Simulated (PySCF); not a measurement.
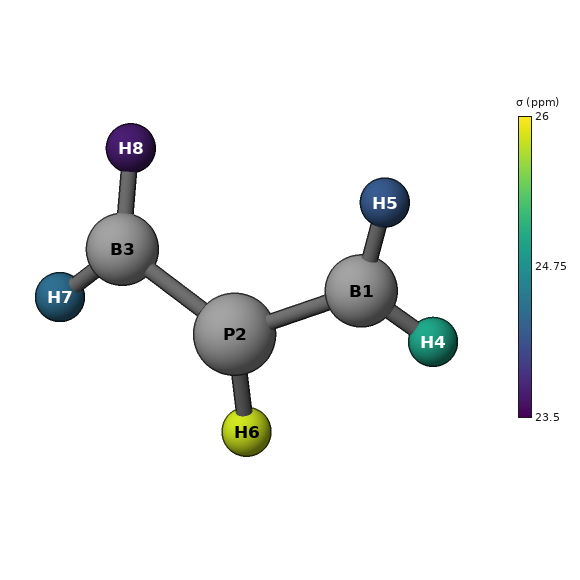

Atoms are coloured by their isotropic NMR shieldings (H only, the others grey). Geometry: a frame of a GFN2-xTB molecular-dynamics simulation, not a minimum. Level of theory: GIAO PBE0/pcSseg-1 NMR shielding, non-relativistic, gas phase (PySCF 2.14.0).

**Which H atom is the most shielded (lowest chemical shift)?**

H6 (25.80 ppm).

**Which H atom is the least shielded (highest chemical shift)?**

H8 (23.70 ppm).

**How wide is the range of H shifts?**

2.10 ppm.

Give the isotropic NMR shieldings of the H atoms atom by atom.

```
atom  σ (ppm)
  H4    24.95
  H5    24.19
  H6    25.80
  H7    24.38
  H8    23.70
```

Run time: the PBE0/pcSseg-1 NMR shielding run behind this (8 atoms in its input) took 8.4 s on one thread (processor not recorded).
